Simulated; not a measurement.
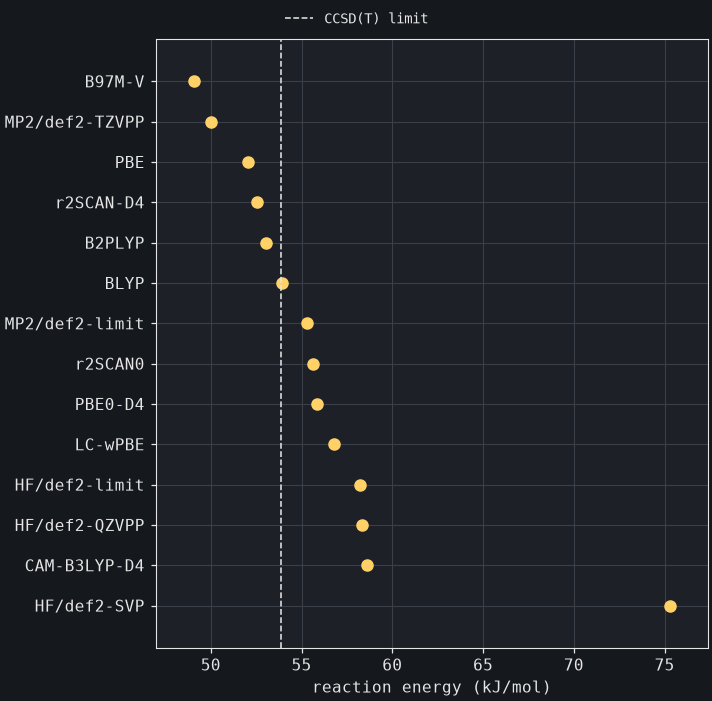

Electronic reaction energy of HfH₂O₂F₂ ([OH][Hf]([OH])([F])[F]) + CH₅BrOSn ([CH3][SnH]([OH])[Br]) → HfHOBrF₂ ([OH][Hf]([F])([F])[Br]) + CH₆O₂Sn ([CH3][SnH]([OH])[OH]) (SMILES in brackets) at several levels (functionals in def2-TZVPP unless a basis is named), isolated molecules at PBE0-D4 triple-zeta geometries, minima by their frequencies, no zero-point or thermal terms. The line is frozen-core CCSD(T) at the basis limit (MP2 extrapolated from triple and quadruple zeta, plus CCSD(T) less MP2 in a smaller set). B2PLYP holds a correlation term that converges slowly with the basis, so part of the distance to the limit is basis error. No dispersion term is added to PBE, B2PLYP, BLYP, r2SCAN0 and LC-wPBE. The distance of MP2/def2-TZVPP and HF/def2-SVP to the limit includes basis error. Core potentials past Kr. The limit lies 5.3 kJ/mol from CCSD(T)/def2-TZVPP, so the line itself is uncertain by a part of that.

Which level comes closest to the line (CCSD(T) limit), and which misses most?

Closest BLYP (53.9 kJ/mol), against 53.9 kJ/mol; farthest HF/def2-SVP (75.3 kJ/mol).

Give the values.

| level | kJ/mol | less CCSD(T) limit |
| --- | --- | --- |
| B97M-V | 49.1 | −4.8 |
| MP2/def2-TZVPP | 50.0 | −3.8 |
| PBE | 52.1 | −1.8 |
| r2SCAN-D4 | 52.6 | −1.3 |
| B2PLYP | 53.1 | −0.8 |
| BLYP | 53.9 | 0.1 |
| MP2/def2-limit | 55.3 | 1.4 |
| r2SCAN0 | 55.6 | 1.8 |
| PBE0-D4 | 55.8 | 2.0 |
| LC-wPBE | 56.8 | 2.9 |
| HF/def2-limit | 58.2 | 4.4 |
| HF/def2-QZVPP | 58.3 | 4.4 |
| CAM-B3LYP-D4 | 58.6 | 4.7 |
| HF/def2-SVP | 75.3 | 21.4 |
| CCSD(T) limit | 53.9 | 0.0 |

Known limits of this run: no scalar relativity up to krypton; outer-core shells are correlated without core-valence functions, which makes the correlated values less sure; spin-orbit coupling is left out, and with Sn and Hf it can shift these values.
